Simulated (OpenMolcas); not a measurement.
# [NiH6O6]4− ([Ni(OH)6]4-): a chain of runs

Wanted: a series of 10 runs (ROHF/ANO-RCC-MB, CASSCF(8,5)/ANO-RCC-VDZP, CASPT2[IPEA 0](8,5)/ANO-RCC-VDZP, PC-NEVPT2(8,5)/ANO-RCC-VDZP, MC-PDFT[ftPBE](8,5)/ANO-RCC-VDZP, SC-NEVPT2(8,5)/ANO-RCC-VDZP) of H6NiO6. 

The calculation is run with OpenMolcas 26.06.

1 further run of the same task is left out (it didn't finish).

## 1. Starting point

The species is [NiH6O6]4− (13 atoms), meant as a triplet with charge -4. As SMILES, `[OH][Ni-4]([OH])([OH])([OH])([OH])[OH]`. The shape comes from GFN2-xTB, which is rough for such elements, and wasn't checked as a minimum. This is one conformer, not always the lowest.

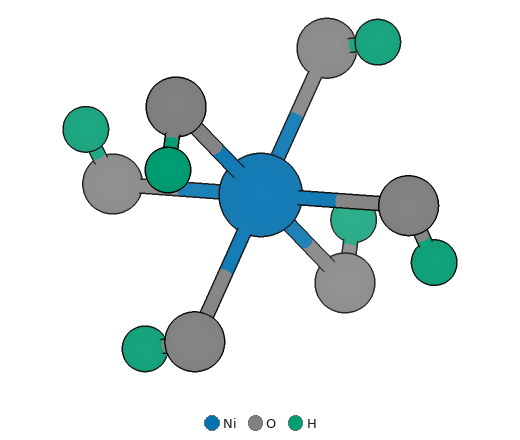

Viewed from a chosen angle; nickel blue, oxygen grey, hydrogen teal.

## 2. The energy at ROHF/ANO-RCC-MB (DKH2) (run 1)

Contents of step1.input:

```
* H6NiO6 Hartree-Fock
&GATEWAY
COORD
13
bohr
Ni     0.00582036     0.00020787    -0.00251334
O      0.03031121    -0.12050783     4.23844783
H     -0.51323072    -1.86653919     4.24071550
O     -0.01530678     0.12738644    -4.24288868
H      0.44962254     1.89713385    -4.24141470
O      4.24247294    -0.09887047     0.19522761
H      4.21875688     0.39308193     1.95745391
O     -4.23111569     0.09690516    -0.19133477
H     -4.21184048    -0.43465591    -1.94220382
O     -0.10601364     4.24116903    -0.09794451
H     -1.87328551     4.25503962     0.37467600
O      0.11606698    -4.23867459     0.08447076
H      1.88776081    -4.25167591    -0.37272958
BASIS
ANO-RCC-MB
GROUP
NoSym
&SEWARD
&SCF
UHF
CHARGE
-4
SPIN
3
PRORBITALS
1
&RASSCF
FILEORB
$Project.UnaOrb
SPIN
3
NACTEL
2 0 0
INACTIVE
42
RAS2
2
OUTORBITALS
Canonical
ORBLISTING
NoCore
```

The run is started by

```
$ export MOLCAS_MEM=1860
$ pymolcas step1.input > step1.log
```

Output:

```text
--- Start Module: gateway ---
[...]
--- Stop Module: gateway /rc=_RC_ALL_IS_WELL_ ---
[...]
      Basis functions           54
[...]
--- Start Module: scf ---
[...]
       Convergence after  20 Iterations
[...]
::    Total SCF energy                              -1970.6653420922
[...]
      Total spin, S                                     1.0001213614
[...]
--- Stop Module: scf /rc=_RC_ALL_IS_WELL_ ---
[...]
--- Start Module: rasscf ---
[...]
      Number of active orbitals                  2
[...]
      Spin quantum number                      1.0
[...]
      Active orbitals                            2
[...]
      Number of CSFs                             1
[...]
      Number of root(s) required                 1
[...]
      Convergence after  4 iterations
[...]
      printout of CI-coefficients larger than  0.05 for root  1
      energy=   -1970.665238
      conf/sym  11     Coeff  Weight
             1  uu   1.00000 1.00000
      Natural orbitals and occupation numbers for root  1
      sym 1:   1.000000   1.000000
      ************************************************************************************************************************
      *                                                    Final results                                                     *
[...]
::    RASSCF root number  1 Total energy:  -1970.66523801
[...]
      Total electronic charge=   86.000000
      Total            charge=   -4.000000
[...]
      Dipole Moment (debye):
      Origin of the operator (angstrom)=    0.0029    0.0004   -0.0012
                   X= -3.6091E-02               Y= -1.3326E-02               Z=  1.3747E-02           Total=  4.0855E-02
      Center of Charge (angstrom)
[...]
--- Stop Module: rasscf /rc=_RC_ALL_IS_WELL_ ---
[...]
```

Run time: 14 s. Hardware: 1 thread of Arm Neoverse V1, shared host; peak memory 0.41 GiB.

## 3. The vertical excitations at CASSCF(8,5)/ANO-RCC-VDZP (DKH2, RICD fitting, 10 states averaged) (run 2)

Contents of step2.input:

```
* H6NiO6 CASSCF
&gateway
coord
13
bohr
Ni     0.00582036     0.00020787    -0.00251334
O      0.03031121    -0.12050783     4.23844783
H     -0.51323072    -1.86653919     4.24071550
O     -0.01530678     0.12738644    -4.24288868
H      0.44962254     1.89713385    -4.24141470
O      4.24247294    -0.09887047     0.19522761
H      4.21875688     0.39308193     1.95745391
O     -4.23111569     0.09690516    -0.19133477
H     -4.21184048    -0.43465591    -1.94220382
O     -0.10601364     4.24116903    -0.09794451
H     -1.87328551     4.25503962     0.37467600
O      0.11606698    -4.23867459     0.08447076
H      1.88776081    -4.25167591    -0.37272958
basis=ANO-RCC-MB
group=NoSym
&seward
&rasscf
fileorb=$CurrDir/step1.RasOrb
alter=3
1 22 40
1 23 41
1 24 42
spin=3
nactel=8 0 0
inactive=39
ras2=5
ciroot=10 10 1
orblisting=Nothing
>>> COPY $Project.RunFile RUNFIL1
>>> COPY $Project.RasOrb INPORB
&gateway
coord
13
bohr
Ni     0.00582036     0.00020787    -0.00251334
O      0.03031121    -0.12050783     4.23844783
H     -0.51323072    -1.86653919     4.24071550
O     -0.01530678     0.12738644    -4.24288868
H      0.44962254     1.89713385    -4.24141470
O      4.24247294    -0.09887047     0.19522761
H      4.21875688     0.39308193     1.95745391
O     -4.23111569     0.09690516    -0.19133477
H     -4.21184048    -0.43465591    -1.94220382
O     -0.10601364     4.24116903    -0.09794451
H     -1.87328551     4.25503962     0.37467600
O      0.11606698    -4.23867459     0.08447076
H      1.88776081    -4.25167591    -0.37272958
basis=ANO-RCC-VDZP
group=NoSym
ricd
&seward
>>> COPY $Project.RunFile RUNFIL2
&expbas
&rasscf
fileorb=$Project.ExpOrb
spin=3
nactel=8 0 0
inactive=39
ras2=5
ciroot=10 10 1
orblisting=NoCore
orbappear=Compact
```

The run is started by

```
$ export MOLCAS_MEM=1860
$ pymolcas step2.input > step2.log
```

Output:

```text
--- Start Module: gateway ---
[...]
--- Stop Module: gateway /rc=_RC_ALL_IS_WELL_ ---
[...]
      Basis functions           54
[...]
      Number of active orbitals                  5
[...]
      Spin quantum number                      1.0
[...]
      Active orbitals                            5
[...]
      Number of CSFs                            10
[...]
      Number of root(s) required                10
[...]
      Convergence after  9 iterations
[...]
      printout of CI-coefficients larger than  0.05 for root  1
      energy=   -1970.664920
      conf/sym  11111     Coeff  Weight
             1  222uu   0.89815 0.80668
             3  22uu2   0.16611 0.02759
             4  2u22u  -0.06983 0.00488
             5  2u2u2  -0.36800 0.13542
             7  u222u   0.14398 0.02073
            10  uu222   0.05992 0.00359
[...]
      Natural orbitals and occupation numbers for root  1
      sym 1:   1.999999   2.000000   1.999999   1.000001   1.000001
      Natural orbitals and occupation numbers for root  2
      sym 1:   2.000000   1.758371   1.241629   1.758371   1.241629
      Natural orbitals and occupation numbers for root  3
      sym 1:   1.750433   2.000000   1.249567   1.249567   1.750433
[...]
::    RASSCF root number  1 Total energy:  -1970.66492025
::    RASSCF root number  2 Total energy:  -1970.63841408
[...]
      Basis functions          148
[...]
      Convergence after 16 iterations
[...]
      Natural orbitals and occupation numbers for root  7
      sym 1:   2.000000   1.032263   1.967737   1.032263   1.967737
      Natural orbitals and occupation numbers for root  8
      sym 1:   1.817222   1.182778   1.182778   1.817222   2.000000
      Natural orbitals and occupation numbers for root  9
      sym 1:   2.000000   1.816618   1.816618   1.183382   1.183382
      Natural orbitals and occupation numbers for root 10
      sym 1:   1.143980   1.856020   2.000000   1.856020   1.143980
      ************************************************************************************************************************
      *                                                    Final results                                                     *
[...]
::    RASSCF root number  7 Total energy:  -1971.39878085
::    RASSCF root number  8 Total energy:  -1971.32234880
::    RASSCF root number  9 Total energy:  -1971.32233719
::    RASSCF root number 10 Total energy:  -1971.32033002
[...]
      Dipole Moment (debye):
      Origin of the operator (angstrom)=    0.0029    0.0004   -0.0012
                   X= -5.6128E-02               Y= -1.4617E-02               Z=  2.6166E-02           Total=  6.3629E-02
      Center of Charge (angstrom)
[...]
```

Wall time 61 s (1 thread of Arm Neoverse V1, shared host); peak memory 0.41 GiB.

The roots found:

| excited state | energy (eV) |
| --- | --- |
| 1 | 0.509 |
| 2 | 0.509 |
| 3 | 0.528 |
| 4 | 0.908 |
| 5 | 0.909 |
| 6 | 0.910 |
| 7 | 2.990 |
| 8 | 2.990 |
| 9 | 3.045 |

Runs 3 to 9 aren't shown in full; the table further down has their settings and results.

## 4. The energy at SC-NEVPT2(8,5)/ANO-RCC-VDZP (DKH2, RICD fitting, pt2 variant SC-NEVPT2) (run 10)

Contents of step10.inp:

```
>>> EXPORT MOLCAS_PRINT=2

&GATEWAY
 Coord
 13
 bohr
 Ni     0.00582036     0.00020787    -0.00251334
 O      0.03031121    -0.12050783     4.23844783
 H     -0.51323072    -1.86653919     4.24071550
 O     -0.01530678     0.12738644    -4.24288868
 H      0.44962254     1.89713385    -4.24141470
 O      4.24247294    -0.09887047     0.19522761
 H      4.21875688     0.39308193     1.95745391
 O     -4.23111569     0.09690516    -0.19133477
 H     -4.21184048    -0.43465591    -1.94220382
 O     -0.10601364     4.24116903    -0.09794451
 H     -1.87328551     4.25503962     0.37467600
 O      0.11606698    -4.23867459     0.08447076
 H      1.88776081    -4.25167591    -0.37272958
 Basis=ANO-RCC-VDZP
 Group=NoSym
 RICD

&SEWARD

&RASSCF
 FileOrb=$CurrDir/step2.RasOrb
 Spin=3
 Nactel=8 0 0
 Inactive=39
 Ras2=5
 OrbListing=NoCore
 OrbAppear=Compact

&CASPT2
 SC-NEVPT2
```

The run is started by

```
$ export MOLCAS_MEM=1860
$ pymolcas step10.inp > step10.log
```

Output:

```text
--- Start Module: gateway ---
[...]
--- Stop Module: gateway /rc=_RC_ALL_IS_WELL_ ---
[...]
      Basis functions          148
[...]
--- Start Module: rasscf ---
[...]
      Number of active orbitals                  5
[...]
      Spin quantum number                      1.0
[...]
      Active orbitals                            5
[...]
      Number of CSFs                            10
[...]
      Number of root(s) required                 1
[...]
      Convergence after 10 iterations
[...]
      printout of CI-coefficients larger than  0.05 for root  1
      energy=   -1971.435242
      conf/sym  11111     Coeff  Weight
             1  222uu   0.99998 0.99996
      Natural orbitals and occupation numbers for root  1
      sym 1:   1.999959   1.999959   2.000000   1.000041   1.000041
      ************************************************************************************************************************
      *                                                    Final results                                                     *
[...]
::    RASSCF root number  1 Total energy:  -1971.43524195
[...]
      Total electronic charge=   86.000000
      Total            charge=   -4.000000
[...]
      Dipole Moment (debye):
      Origin of the operator (angstrom)=    0.0029    0.0004   -0.0012
                   X= -5.6119E-02               Y= -1.4310E-02               Z=  2.6252E-02           Total=  6.3586E-02
      Center of Charge (angstrom)
[...]
--- Stop Module: rasscf /rc=_RC_ALL_IS_WELL_ ---
[...]
--- Start Module: caspt2 ---
[...]
      E2 (Variational):          -1.7979582400
[...]
      E2 (Variational):          -1.7979409809
      Total energy:           -1973.2331829310
[...]
      Reference weight:           0.67171
[...]
::    SC-NEVPT2 Root  1     Total energy:  -1973.23318293
[...]
--- Stop Module: caspt2 /rc=_RC_ALL_IS_WELL_ ---
[...]
```

Wall time 38 s (1 thread of Arm Neoverse V1, shared host); peak memory 0.23 GiB.

## 5. The series

```
run                                                                                                                         level  integral approximation       task     partner   energy (Eh)  wall time
  1                                                                                                        ROHF/ANO-RCC-MB (DKH2)                    none     energy        base  -1970.665238       14 s
  2                                                             CASSCF(8,5)/ANO-RCC-VDZP (DKH2, RICD fitting, 10 states averaged)                    RICD    excited        base  -1971.432219       61 s
  3   CASSCF(8,5)/ANO-RCC-VDZP (DKH2, RICD fitting, multiplet size 3, 10 states averaged, second multiplicity 1, second roots 10)                    RICD  magnetism        base  -1971.432218       58 s
  4  CASPT2[IPEA 0](8,5)/ANO-RCC-VDZP (DKH2, RICD fitting, ipea shift 0 Eh, multiplet size 3, pt2 variant MS, 10 states averaged)                    RICD  magnetism        base  -1973.281103    5.4 min
  5                                PC-NEVPT2(8,5)/ANO-RCC-VDZP (DKH2, RICD fitting, pt2 variant QD-PC-NEVPT2, 10 states averaged)                    RICD    excited        base  -1973.236462       86 s
  6                                                     MC-PDFT[ftPBE](8,5)/ANO-RCC-VDZP (DKH2, RICD fitting, 10 states averaged)                    RICD    excited        base  -1974.896004       79 s
  7                                        CASPT2[IPEA 0](8,5)/ANO-RCC-VDZP (DKH2, RICD fitting, ipea shift 0 Eh, pt2 variant SS)                    RICD     energy  other spin  -1973.214370       58 s
  8                                                       SC-NEVPT2(8,5)/ANO-RCC-VDZP (DKH2, RICD fitting, pt2 variant SC-NEVPT2)                    RICD     energy  other spin  -1973.164006       50 s
  9                                        CASPT2[IPEA 0](8,5)/ANO-RCC-VDZP (DKH2, RICD fitting, ipea shift 0 Eh, pt2 variant SS)                    RICD     energy        base  -1973.277677       45 s
 10                                                       SC-NEVPT2(8,5)/ANO-RCC-VDZP (DKH2, RICD fitting, pt2 variant SC-NEVPT2)                    RICD     energy        base  -1973.233183       38 s
```

## 6. Summary of results

| quantity | value |
| --- | --- |
| run 10, SC-NEVPT2(8,5)/ANO-RCC-VDZP: total energy | -1973.23318 Eh |
| vertical energy of the singlet above the triplet, CASPT2[IPEA 0](8,5)/ANO-RCC-VDZP | 1.723 eV |
| vertical energy of the singlet above the triplet, SC-NEVPT2(8,5)/ANO-RCC-VDZP | 1.882 eV |

What this shows: At CASPT2[IPEA 0](8,5)/ANO-RCC-VDZP: at this shape the singlet lies 1.72 eV (166 kJ/mol) above the triplet. At SC-NEVPT2(8,5)/ANO-RCC-VDZP: at this shape the singlet lies 1.88 eV (43 kcal/mol) above the triplet. In run 1 the basis is minimal, so the values are rough. All runs together took 14 min, the longest 5.4 min.
